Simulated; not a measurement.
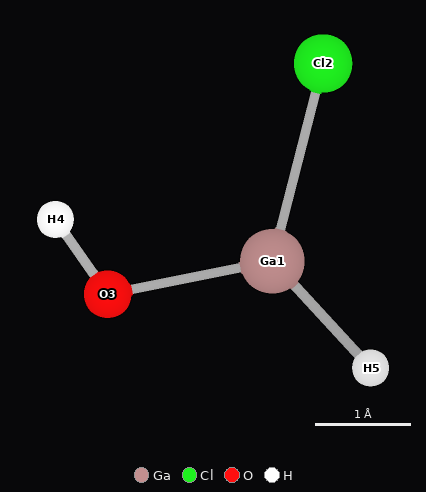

Figure 1. The input geometry (ball-and-stick view, seen at an oblique angle; atoms are numbered from 1 in the order of the input). Sticks mark near contacts. Bond lengths as drawn: Cl–Ga 2.15 Å, Ga–H 1.54 Å, Ga–O 1.77 Å and H–O 0.97 Å.

**Run report: GaH$_{2}$ClO, molecular dynamics (part 1 of 3)**

The run: molecular dynamics of GaH$_{2}$ClO. Method and program: RKS r2SCAN-D4/def2-SVP.

It belongs to a series of runs on one base structure; here: dynamics from the start. Figures and captions count atoms from 1; the log counts them from 0 in places.

**Input**
```yaml
crystal:
  periodic: [false, false, false]
  atoms:
    - { symbol: Ga, position_ang: [-0.11421, -0.067401, -0.100779] }
    - { symbol: Cl, position_ang: [0.206952, -0.152612, 2.026512] }
    - { symbol: O, position_ang: [1.313797, -0.399061, -1.096862] }
    - { symbol: H, position_ang: [2.112642, -0.589193, -0.586385] }
    - { symbol: H, position_ang: [-1.478681, 0.256367, -0.732386] }
basis:
  gaussian: { orbitals: def2-SVP }
hamiltonian:
  xc: r2scan
  dispersion: d4
md:
  timestep: 1.0
  n_steps: 100
  ensemble: nvt_nose_hoover
  temperature: 700.0
  initial_velocities: maxwell_boltzmann
  seed: 271205
```

Machine: 1 thread of Arm Neoverse V2, 24 GiB of memory available, shared host.

Launch command:
```bash
dft run input.yaml --threads 1 --pin off --max-ram 2048MiB --backend cpu --events-out ev --progress --plain --runs-dir out
```

**Log**
```
Engine: dft, aarch64-unknown-linux-gnu
Functional definition: r2SCAN
  parameter k0 = 0.174
  parameter k1 = 0.065
  parameter a1 = 4.9479
  exchange = r2scan_x(k0 = k0, k1 = k1, a1 = a1)
  correlation = r2scan_c
809 factors; their error is unknown
mean field evaluation 1: about -66962.2816 eV, gradient 5.9e1 eV
mean field evaluation 2: about -66898.4723 eV, gradient 1.7e2 eV
mean field evaluation 4: about -66967.9508 eV, gradient 1.4e1 eV
mean field evaluation 8: about -66968.2757 eV, gradient 1.6e-1 eV
mean field evaluation 16: about -66968.2370 eV, gradient 1.5e-5 eV
mean field -66968.23695699 eV, -2461.0373154681 hartree, gradient 1.6e-5 eV, S^2 0.000000; 0 other end points of the search recorded, 0 dependent functions left out
the calculation of the forces begins
reference -66968.23696707 eV, -2461.0373158386 hartree; 29, 29 occupied and 45, 45 virtual orbitals, 809 factors
md step     0: t =     0.00 fs  T =   700.0 K  F+E_penalty+E_count = -66968.25684383 eV  E_kin = 0.271446 eV  conserved = -66967.98539783 eV  (27 SCF iters)
these checks for a lower state are left out or cut short: starts, cluster_reference, orbital_swaps, neighbouring_geometries, increment
809 factors; their error is unknown
mean field -66968.23034326 eV, -2461.0370724178 hartree, gradient 8.1e-5 eV, S^2 0.000000; 0 other end points of the search recorded, 0 dependent functions left out
the calculation of the forces begins
reference -66968.23035333 eV, -2461.0370727881 hartree; 29, 29 occupied and 45, 45 virtual orbitals, 809 factors
md step     1: t =     1.00 fs  T =   684.7 K  F+E_penalty+E_count = -66968.25023613 eV  E_kin = 0.265501 eV  conserved = -66967.98473483 eV  (27 SCF iters, 3 dispersion substeps)
[... from here on the SCF iterations and repeated set-up lines of each step are left out, up to the last step ...]
md step     2: t =     2.00 fs  T =   661.6 K  F+E_penalty+E_count = -66968.24038221 eV  E_kin = 0.256543 eV  conserved = -66967.98384115 eV  (27 SCF iters, 3 dispersion substeps)
md step     3: t =     3.00 fs  T =   656.8 K  F+E_penalty+E_count = -66968.23925803 eV  E_kin = 0.254679 eV  conserved = -66967.98458457 eV  (27 SCF iters, 3 dispersion substeps)
md step     4: t =     4.00 fs  T =   649.0 K  F+E_penalty+E_count = -66968.23699444 eV  E_kin = 0.251659 eV  conserved = -66967.98534789 eV  (27 SCF iters, 3 dispersion substeps)
md step     5: t =     5.00 fs  T =   613.8 K  F+E_penalty+E_count = -66968.22269959 eV  E_kin = 0.238007 eV  conserved = -66967.98471564 eV  (26 SCF iters, 3 dispersion substeps)
md step     6: t =     6.00 fs  T =   569.6 K  F+E_penalty+E_count = -66968.20473288 eV  E_kin = 0.220867 eV  conserved = -66967.98390500 eV  (27 SCF iters, 3 dispersion substeps)
md step     7: t =     7.00 fs  T =   543.3 K  F+E_penalty+E_count = -66968.19475030 eV  E_kin = 0.210681 eV  conserved = -66967.98413098 eV  (27 SCF iters, 3 dispersion substeps)
md step     8: t =     8.00 fs  T =   527.6 K  F+E_penalty+E_count = -66968.18950213 eV  E_kin = 0.204574 eV  conserved = -66967.98502028 eV  (27 SCF iters, 3 dispersion substeps)
md step     9: t =     9.00 fs  T =   494.3 K  F+E_penalty+E_count = -66968.17655976 eV  E_kin = 0.191667 eV  conserved = -66967.98502481 eV  (29 SCF iters, 3 dispersion substeps)
md step    10: t =    10.00 fs  T =   445.7 K  F+E_penalty+E_count = -66968.15654219 eV  E_kin = 0.172816 eV  conserved = -66967.98390513 eV  (30 SCF iters, 3 dispersion substeps)
md step    11: t =    11.00 fs  T =   415.4 K  F+E_penalty+E_count = -66968.14472121 eV  E_kin = 0.161074 eV  conserved = -66967.98388155 eV  (30 SCF iters, 3 dispersion substeps)
md step    12: t =    12.00 fs  T =   404.2 K  F+E_penalty+E_count = -66968.14143010 eV  E_kin = 0.156751 eV  conserved = -66967.98497940 eV  (30 SCF iters, 3 dispersion substeps)
md step    13: t =    13.00 fs  T =   379.5 K  F+E_penalty+E_count = -66968.13175786 eV  E_kin = 0.147161 eV  conserved = -66967.98497231 eV  (30 SCF iters, 3 dispersion substeps)
md step    14: t =    14.00 fs  T =   339.4 K  F+E_penalty+E_count = -66968.11521868 eV  E_kin = 0.131623 eV  conserved = -66967.98405328 eV  (30 SCF iters, 3 dispersion substeps)
md step    15: t =    15.00 fs  T =   313.5 K  F+E_penalty+E_count = -66968.10478961 eV  E_kin = 0.121580 eV  conserved = -66967.98375532 eV  (27 SCF iters, 3 dispersion substeps)
md step    16: t =    16.00 fs  T =   312.1 K  F+E_penalty+E_count = -66968.10486144 eV  E_kin = 0.121014 eV  conserved = -66967.98449099 eV  (27 SCF iters, 3 dispersion substeps)
md step    17: t =    17.00 fs  T =   310.5 K  F+E_penalty+E_count = -66968.10478089 eV  E_kin = 0.120399 eV  conserved = -66967.98513560 eV  (26 SCF iters, 3 dispersion substeps)
md step    18: t =    18.00 fs  T =   289.2 K  F+E_penalty+E_count = -66968.09572098 eV  E_kin = 0.112133 eV  conserved = -66967.98446202 eV  (27 SCF iters, 3 dispersion substeps)
md step    19: t =    19.00 fs  T =   269.4 K  F+E_penalty+E_count = -66968.08712257 eV  E_kin = 0.104454 eV  conserved = -66967.98366633 eV  (28 SCF iters, 3 dispersion substeps)
md step    20: t =    20.00 fs  T =   273.9 K  F+E_penalty+E_count = -66968.08950869 eV  E_kin = 0.106212 eV  conserved = -66967.98442871 eV  (27 SCF iters, 3 dispersion substeps)
md step    21: t =    21.00 fs  T =   280.9 K  F+E_penalty+E_count = -66968.09279594 eV  E_kin = 0.108924 eV  conserved = -66967.98515470 eV  (27 SCF iters, 3 dispersion substeps)
md step    22: t =    22.00 fs  T =   267.2 K  F+E_penalty+E_count = -66968.08673099 eV  E_kin = 0.103599 eV  conserved = -66967.98457693 eV  (27 SCF iters, 3 dispersion substeps)
md step    23: t =    23.00 fs  T =   249.8 K  F+E_penalty+E_count = -66968.07907941 eV  E_kin = 0.096855 eV  conserved = -66967.98383412 eV  (27 SCF iters, 3 dispersion substeps)
md step    24: t =    24.00 fs  T =   253.6 K  F+E_penalty+E_count = -66968.08059932 eV  E_kin = 0.098337 eV  conserved = -66967.98404644 eV  (28 SCF iters, 3 dispersion substeps)
md step    25: t =    25.00 fs  T =   271.4 K  F+E_penalty+E_count = -66968.08817755 eV  E_kin = 0.105237 eV  conserved = -66967.98491925 eV  (28 SCF iters, 3 dispersion substeps)
md step    26: t =    26.00 fs  T =   274.7 K  F+E_penalty+E_count = -66968.08936913 eV  E_kin = 0.106508 eV  conserved = -66967.98505617 eV  (27 SCF iters, 3 dispersion substeps)
md step    27: t =    27.00 fs  T =   260.9 K  F+E_penalty+E_count = -66968.08278217 eV  E_kin = 0.101171 eV  conserved = -66967.98403071 eV  (28 SCF iters, 3 dispersion substeps)
md step    28: t =    28.00 fs  T =   261.5 K  F+E_penalty+E_count = -66968.08256566 eV  E_kin = 0.101420 eV  conserved = -66967.98379906 eV  (27 SCF iters, 3 dispersion substeps)
md step    29: t =    29.00 fs  T =   283.4 K  F+E_penalty+E_count = -66968.09181811 eV  E_kin = 0.109892 eV  conserved = -66967.98483619 eV  (27 SCF iters, 3 dispersion substeps)
md step    30: t =    30.00 fs  T =   295.3 K  F+E_penalty+E_count = -66968.09639414 eV  E_kin = 0.114523 eV  conserved = -66967.98506769 eV  (26 SCF iters, 3 dispersion substeps)
md step    31: t =    31.00 fs  T =   287.8 K  F+E_penalty+E_count = -66968.09237509 eV  E_kin = 0.111620 eV  conserved = -66967.98425565 eV  (27 SCF iters, 3 dispersion substeps)
md step    32: t =    32.00 fs  T =   286.2 K  F+E_penalty+E_count = -66968.09097041 eV  E_kin = 0.110976 eV  conserved = -66967.98380685 eV  (30 SCF iters, 3 dispersion substeps)
md step    33: t =    33.00 fs  T =   305.5 K  F+E_penalty+E_count = -66968.09868935 eV  E_kin = 0.118456 eV  conserved = -66967.98438301 eV  (27 SCF iters, 3 dispersion substeps)
md step    34: t =    34.00 fs  T =   326.3 K  F+E_penalty+E_count = -66968.10716462 eV  E_kin = 0.126517 eV  conserved = -66967.98517120 eV  (27 SCF iters, 3 dispersion substeps)
md step    35: t =    35.00 fs  T =   324.2 K  F+E_penalty+E_count = -66968.10557012 eV  E_kin = 0.125714 eV  conserved = -66967.98478082 eV  (27 SCF iters, 3 dispersion substeps)
md step    36: t =    36.00 fs  T =   313.1 K  F+E_penalty+E_count = -66968.09987829 eV  E_kin = 0.121425 eV  conserved = -66967.98378427 eV  (27 SCF iters, 3 dispersion substeps)
md step    37: t =    37.00 fs  T =   322.3 K  F+E_penalty+E_count = -66968.10349033 eV  E_kin = 0.124992 eV  conserved = -66967.98425002 eV  (27 SCF iters, 3 dispersion substeps)
md step    38: t =    38.00 fs  T =   338.3 K  F+E_penalty+E_count = -66968.11018936 eV  E_kin = 0.131174 eV  conserved = -66967.98522073 eV  (27 SCF iters, 3 dispersion substeps)
md step    39: t =    39.00 fs  T =   330.8 K  F+E_penalty+E_count = -66968.10645116 eV  E_kin = 0.128263 eV  conserved = -66967.98486664 eV  (26 SCF iters, 3 dispersion substeps)
md step    40: t =    40.00 fs  T =   309.0 K  F+E_penalty+E_count = -66968.09665555 eV  E_kin = 0.119822 eV  conserved = -66967.98397981 eV  (28 SCF iters, 3 dispersion substeps)
md step    41: t =    41.00 fs  T =   302.0 K  F+E_penalty+E_count = -66968.09345643 eV  E_kin = 0.117105 eV  conserved = -66967.98396028 eV  (27 SCF iters, 3 dispersion substeps)
md step    42: t =    42.00 fs  T =   310.4 K  F+E_penalty+E_count = -66968.09711938 eV  E_kin = 0.120359 eV  conserved = -66967.98484657 eV  (27 SCF iters, 3 dispersion substeps)
md step    43: t =    43.00 fs  T =   305.1 K  F+E_penalty+E_count = -66968.09496682 eV  E_kin = 0.118318 eV  conserved = -66967.98523160 eV  (28 SCF iters, 3 dispersion substeps)
md step    44: t =    44.00 fs  T =   276.1 K  F+E_penalty+E_count = -66968.08221600 eV  E_kin = 0.107072 eV  conserved = -66967.98420956 eV  (27 SCF iters, 3 dispersion substeps)
md step    45: t =    45.00 fs  T =   255.2 K  F+E_penalty+E_count = -66968.07311840 eV  E_kin = 0.098952 eV  conserved = -66967.98368805 eV  (28 SCF iters, 3 dispersion substeps)
md step    46: t =    46.00 fs  T =   257.5 K  F+E_penalty+E_count = -66968.07461831 eV  E_kin = 0.099836 eV  conserved = -66967.98475752 eV  (28 SCF iters, 3 dispersion substeps)
md step    47: t =    47.00 fs  T =   251.9 K  F+E_penalty+E_count = -66968.07238334 eV  E_kin = 0.097672 eV  conserved = -66967.98515312 eV  (28 SCF iters, 3 dispersion substeps)
md step    48: t =    48.00 fs  T =   224.1 K  F+E_penalty+E_count = -66968.06028230 eV  E_kin = 0.086901 eV  conserved = -66967.98427234 eV  (27 SCF iters, 3 dispersion substeps)
md step    49: t =    49.00 fs  T =   201.1 K  F+E_penalty+E_count = -66968.05036071 eV  E_kin = 0.077973 eV  conserved = -66967.98369279 eV  (28 SCF iters, 3 dispersion substeps)
md step    50: t =    50.00 fs  T =   202.3 K  F+E_penalty+E_count = -66968.05102406 eV  E_kin = 0.078464 eV  conserved = -66967.98427118 eV  (27 SCF iters, 3 dispersion substeps)
md step    51: t =    51.00 fs  T =   208.7 K  F+E_penalty+E_count = -66968.05392005 eV  E_kin = 0.080921 eV  conserved = -66967.98513669 eV  (27 SCF iters, 3 dispersion substeps)
md step    52: t =    52.00 fs  T =   193.5 K  F+E_penalty+E_count = -66968.04716023 eV  E_kin = 0.075032 eV  conserved = -66967.98469691 eV  (27 SCF iters, 3 dispersion substeps)
md step    53: t =    53.00 fs  T =   172.1 K  F+E_penalty+E_count = -66968.03737211 eV  E_kin = 0.066751 eV  conserved = -66967.98359256 eV  (27 SCF iters, 3 dispersion substeps)
md step    54: t =    54.00 fs  T =   176.8 K  F+E_penalty+E_count = -66968.03932334 eV  E_kin = 0.068556 eV  conserved = -66967.98413679 eV  (27 SCF iters, 3 dispersion substeps)
md step    55: t =    55.00 fs  T =   192.1 K  F+E_penalty+E_count = -66968.04584005 eV  E_kin = 0.074480 eV  conserved = -66967.98516222 eV  (26 SCF iters, 3 dispersion substeps)
md step    56: t =    56.00 fs  T =   186.0 K  F+E_penalty+E_count = -66968.04260099 eV  E_kin = 0.072134 eV  conserved = -66967.98472537 eV  (27 SCF iters, 3 dispersion substeps)
md step    57: t =    57.00 fs  T =   170.0 K  F+E_penalty+E_count = -66968.03503519 eV  E_kin = 0.065932 eV  conserved = -66967.98380316 eV  (26 SCF iters, 3 dispersion substeps)
md step    58: t =    58.00 fs  T =   174.4 K  F+E_penalty+E_count = -66968.03634463 eV  E_kin = 0.067638 eV  conserved = -66967.98384583 eV  (26 SCF iters, 3 dispersion substeps)
md step    59: t =    59.00 fs  T =   198.0 K  F+E_penalty+E_count = -66968.04593518 eV  E_kin = 0.076777 eV  conserved = -66967.98478622 eV  (27 SCF iters, 3 dispersion substeps)
md step    60: t =    60.00 fs  T =   209.7 K  F+E_penalty+E_count = -66968.05028956 eV  E_kin = 0.081337 eV  conserved = -66967.98513041 eV  (27 SCF iters, 3 dispersion substeps)
md step    61: t =    61.00 fs  T =   200.3 K  F+E_penalty+E_count = -66968.04499513 eV  E_kin = 0.077677 eV  conserved = -66967.98406173 eV  (27 SCF iters, 3 dispersion substeps)
md step    62: t =    62.00 fs  T =   202.3 K  F+E_penalty+E_count = -66968.04472821 eV  E_kin = 0.078445 eV  conserved = -66967.98359686 eV  (30 SCF iters, 3 dispersion substeps)
md step    63: t =    63.00 fs  T =   229.3 K  F+E_penalty+E_count = -66968.05568724 eV  E_kin = 0.088932 eV  conserved = -66967.98469459 eV  (29 SCF iters, 3 dispersion substeps)
md step    64: t =    64.00 fs  T =   249.4 K  F+E_penalty+E_count = -66968.06314531 eV  E_kin = 0.096728 eV  conserved = -66967.98506681 eV  (30 SCF iters, 3 dispersion substeps)
md step    65: t =    65.00 fs  T =   248.7 K  F+E_penalty+E_count = -66968.06121954 eV  E_kin = 0.096429 eV  conserved = -66967.98419531 eV  (30 SCF iters, 3 dispersion substeps)
md step    66: t =    66.00 fs  T =   253.8 K  F+E_penalty+E_count = -66968.06183781 eV  E_kin = 0.098402 eV  conserved = -66967.98361832 eV  (30 SCF iters, 3 dispersion substeps)
md step    67: t =    67.00 fs  T =   284.4 K  F+E_penalty+E_count = -66968.07340399 eV  E_kin = 0.110271 eV  conserved = -66967.98416630 eV  (30 SCF iters, 3 dispersion substeps)
md step    68: t =    68.00 fs  T =   322.1 K  F+E_penalty+E_count = -66968.08795029 eV  E_kin = 0.124900 eV  conserved = -66967.98506052 eV  (26 SCF iters, 3 dispersion substeps)
md step    69: t =    69.00 fs  T =   338.9 K  F+E_penalty+E_count = -66968.09305526 eV  E_kin = 0.131415 eV  conserved = -66967.98473511 eV  (26 SCF iters, 3 dispersion substeps)
md step    70: t =    70.00 fs  T =   346.9 K  F+E_penalty+E_count = -66968.09386117 eV  E_kin = 0.134525 eV  conserved = -66967.98357536 eV  (28 SCF iters, 3 dispersion substeps)
md step    71: t =    71.00 fs  T =   380.4 K  F+E_penalty+E_count = -66968.10601624 eV  E_kin = 0.147530 eV  conserved = -66967.98395889 eV  (27 SCF iters, 3 dispersion substeps)
md step    72: t =    72.00 fs  T =   428.4 K  F+E_penalty+E_count = -66968.12437252 eV  E_kin = 0.166123 eV  conserved = -66967.98511559 eV  (27 SCF iters, 3 dispersion substeps)
md step    73: t =    73.00 fs  T =   454.6 K  F+E_penalty+E_count = -66968.13274327 eV  E_kin = 0.176284 eV  conserved = -66967.98486643 eV  (27 SCF iters, 3 dispersion substeps)
md step    74: t =    74.00 fs  T =   463.8 K  F+E_penalty+E_count = -66968.13372643 eV  E_kin = 0.179870 eV  conserved = -66967.98388709 eV  (28 SCF iters, 3 dispersion substeps)
md step    75: t =    75.00 fs  T =   487.9 K  F+E_penalty+E_count = -66968.14119286 eV  E_kin = 0.189188 eV  conserved = -66967.98373785 eV  (27 SCF iters, 3 dispersion substeps)
md step    76: t =    76.00 fs  T =   531.9 K  F+E_penalty+E_count = -66968.15730864 eV  E_kin = 0.206248 eV  conserved = -66967.98463754 eV  (27 SCF iters, 3 dispersion substeps)
md step    77: t =    77.00 fs  T =   565.7 K  F+E_penalty+E_count = -66968.16899306 eV  E_kin = 0.219351 eV  conserved = -66967.98522328 eV  (27 SCF iters, 3 dispersion substeps)
md step    78: t =    78.00 fs  T =   571.9 K  F+E_penalty+E_count = -66968.16835245 eV  E_kin = 0.221768 eV  conserved = -66967.98426032 eV  (26 SCF iters, 3 dispersion substeps)
md step    79: t =    79.00 fs  T =   580.3 K  F+E_penalty+E_count = -66968.16870826 eV  E_kin = 0.225048 eV  conserved = -66967.98347601 eV  (27 SCF iters, 3 dispersion substeps)
md step    80: t =    80.00 fs  T =   613.3 K  F+E_penalty+E_count = -66968.18031684 eV  E_kin = 0.237812 eV  conserved = -66967.98455466 eV  (29 SCF iters, 3 dispersion substeps)
md step    81: t =    81.00 fs  T =   639.7 K  F+E_penalty+E_count = -66968.18887334 eV  E_kin = 0.248060 eV  conserved = -66967.98522303 eV  (28 SCF iters, 3 dispersion substeps)
md step    82: t =    82.00 fs  T =   637.3 K  F+E_penalty+E_count = -66968.18467249 eV  E_kin = 0.247146 eV  conserved = -66967.98435760 eV  (29 SCF iters, 3 dispersion substeps)
md step    83: t =    83.00 fs  T =   632.3 K  F+E_penalty+E_count = -66968.17951111 eV  E_kin = 0.245204 eV  conserved = -66967.98355870 eV  (29 SCF iters, 3 dispersion substeps)
md step    84: t =    84.00 fs  T =   651.7 K  F+E_penalty+E_count = -66968.18501626 eV  E_kin = 0.252725 eV  conserved = -66967.98400542 eV  (30 SCF iters, 3 dispersion substeps)
md step    85: t =    85.00 fs  T =   680.3 K  F+E_penalty+E_count = -66968.19458876 eV  E_kin = 0.263804 eV  conserved = -66967.98506663 eV  (29 SCF iters, 3 dispersion substeps)
md step    86: t =    86.00 fs  T =   683.8 K  F+E_penalty+E_count = -66968.19314429 eV  E_kin = 0.265166 eV  conserved = -66967.98490208 eV  (28 SCF iters, 3 dispersion substeps)
md step    87: t =    87.00 fs  T =   669.0 K  F+E_penalty+E_count = -66968.18341475 eV  E_kin = 0.259439 eV  conserved = -66967.98353053 eV  (29 SCF iters, 3 dispersion substeps)
md step    88: t =    88.00 fs  T =   675.8 K  F+E_penalty+E_count = -66968.18366679 eV  E_kin = 0.262080 eV  conserved = -66967.98376818 eV  (25 SCF iters, 3 dispersion substeps)
md step    89: t =    89.00 fs  T =   697.7 K  F+E_penalty+E_count = -66968.19078497 eV  E_kin = 0.270550 eV  conserved = -66967.98510960 eV  (26 SCF iters, 3 dispersion substeps)
md step    90: t =    90.00 fs  T =   694.2 K  F+E_penalty+E_count = -66968.18647619 eV  E_kin = 0.269207 eV  conserved = -66967.98488350 eV  (26 SCF iters, 3 dispersion substeps)
md step    91: t =    91.00 fs  T =   669.5 K  F+E_penalty+E_count = -66968.17305356 eV  E_kin = 0.259608 eV  conserved = -66967.98375338 eV  (27 SCF iters, 3 dispersion substeps)
md step    92: t =    92.00 fs  T =   660.0 K  F+E_penalty+E_count = -66968.16656288 eV  E_kin = 0.255950 eV  conserved = -66967.98355666 eV  (26 SCF iters, 3 dispersion substeps)
md step    93: t =    93.00 fs  T =   672.9 K  F+E_penalty+E_count = -66968.16990318 eV  E_kin = 0.260931 eV  conserved = -66967.98456978 eV  (27 SCF iters, 3 dispersion substeps)
md step    94: t =    94.00 fs  T =   674.2 K  F+E_penalty+E_count = -66968.16835274 eV  E_kin = 0.261422 eV  conserved = -66967.98522037 eV  (27 SCF iters, 3 dispersion substeps)
md step    95: t =    95.00 fs  T =   644.7 K  F+E_penalty+E_count = -66968.15316279 eV  E_kin = 0.250005 eV  conserved = -66967.98409277 eV  (26 SCF iters, 3 dispersion substeps)
md step    96: t =    96.00 fs  T =   619.2 K  F+E_penalty+E_count = -66968.13987136 eV  E_kin = 0.240109 eV  conserved = -66967.98324298 eV  (25 SCF iters, 3 dispersion substeps)
md step    97: t =    97.00 fs  T =   621.8 K  F+E_penalty+E_count = -66968.13963094 eV  E_kin = 0.241131 eV  conserved = -66967.98449111 eV  (25 SCF iters, 3 dispersion substeps)
md step    98: t =    98.00 fs  T =   617.3 K  F+E_penalty+E_count = -66968.13598916 eV  E_kin = 0.239362 eV  conserved = -66967.98513746 eV  (25 SCF iters, 3 dispersion substeps)
md step    99: t =    99.00 fs  T =   583.3 K  F+E_penalty+E_count = -66968.11933644 eV  E_kin = 0.226181 eV  conserved = -66967.98411825 eV  (25 SCF iters, 3 dispersion substeps)
these checks for a lower state are left out or cut short: starts, cluster_reference, orbital_swaps, neighbouring_geometries, increment
809 factors; their error is unknown
mean field -66968.08390583 eV, -2461.0316909416 hartree, gradient 7.2e-5 eV, S^2 0.000000; 0 other end points of the search recorded, 0 dependent functions left out
the calculation of the forces begins
reference -66968.08391602 eV, -2461.0316913161 hartree; 29, 29 occupied and 45, 45 virtual orbitals, 809 factors
809 factors; their error is unknown
mean field evaluation 640: about -66894.6329 eV, gradient 1.7e2 eV
mean field -66968.08390583 eV, -2461.0316909416 hartree, gradient 7.2e-5 eV, S^2 0.000000; 1 other end points of the search recorded, 0 dependent functions left out
the calculation of the forces begins
reference -66968.08391602 eV, -2461.0316913161 hartree; 29, 29 occupied and 45, 45 virtual orbitals, 809 factors
md step   100: t =   100.00 fs  T =   550.7 K  F+E_penalty+E_count = -66968.10354343 eV  E_kin = 0.213546 eV  conserved = -66967.98328820 eV  (28 SCF iters, 3 dispersion substeps)
```
